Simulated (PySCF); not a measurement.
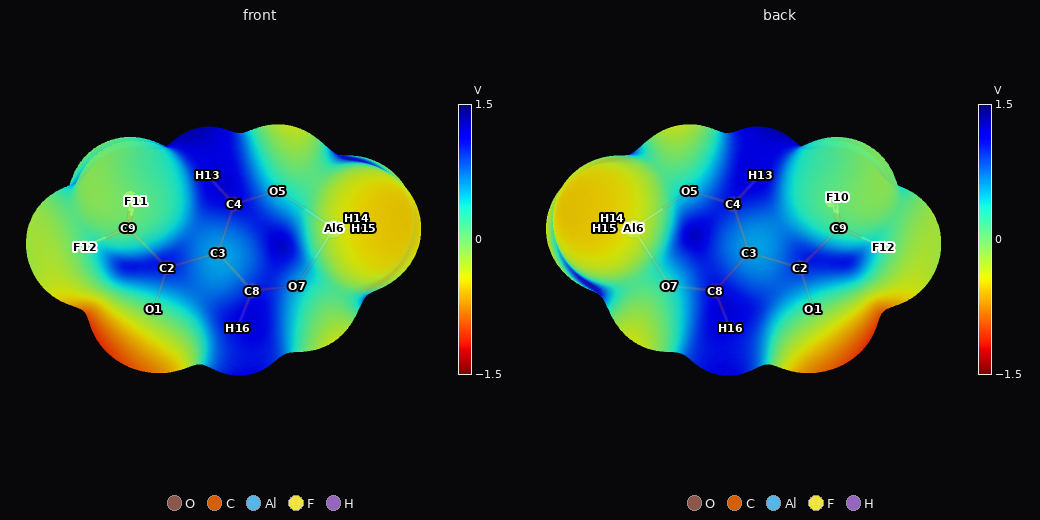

Figure. C$_{5}$H$_{4}$AlF$_{3}$O$_{3}$ (SMILES O=C(C1=C[O][AlH2-][O+]=C1)C(F)(F)F). The electrostatic potential painted on the density surface at 0.001 e/bohr³, seen from the front and from behind; red is negative and blue positive.

Geometry: PBE0-D3(BJ)/def2-SVP.

Computed with PBE0/pcSseg-1, SCF density, gas phase, non-relativistic (PySCF 2.14.0).

The calculation's input:

```
{"job": {"kind": "nmr", "xc": "PBE0", "basis": "pcSseg-1"}, "charge": 0, "multiplicity": 1}
O      1.866312    -1.798384    -0.540054
C      1.530927    -0.764708    -0.015964
C      0.137886    -0.302478     0.057925
C     -0.256927     0.932885     0.616738
O     -1.442033     1.348596     0.677317
Al    -3.022780     0.525796     0.083801
O     -2.070293    -0.981826    -0.514083
C     -0.832037    -1.183351    -0.479373
C      2.629442     0.121041     0.623440
F      2.379533     0.304650     1.924653
F      2.653170     1.327605     0.043217
F      3.814104    -0.432534     0.494198
H      0.507402     1.605735     1.035886
H     -3.884759     0.116244     1.345861
H     -3.560933     1.312485    -1.179551
H     -0.460915    -2.132585    -0.900627
```

Run with:

```sh
OMP_NUM_THREADS=1 python probes_run.py task.json out
```

Which sites attract a positive test charge, and which a negative one?

A positive charge is drawn to the negative regions and a negative charge to the positive ones. The most negative region (about −1.0 V) lies over O1, the most positive (about +1.3 V) over Al6 and H13. O1 is a likely acceptor of a hydrogen bond.

What dipole moment does the calculation give?

Its dipole moment is 0.59 D.

Cost: the PBE0/pcSseg-1 NMR shielding run behind this (16 atoms in its input) took 51 s of wall time on one thread of Arm Neoverse V2, with a peak memory of 1.2 GiB. The host was shared with other jobs, which can slow a run.
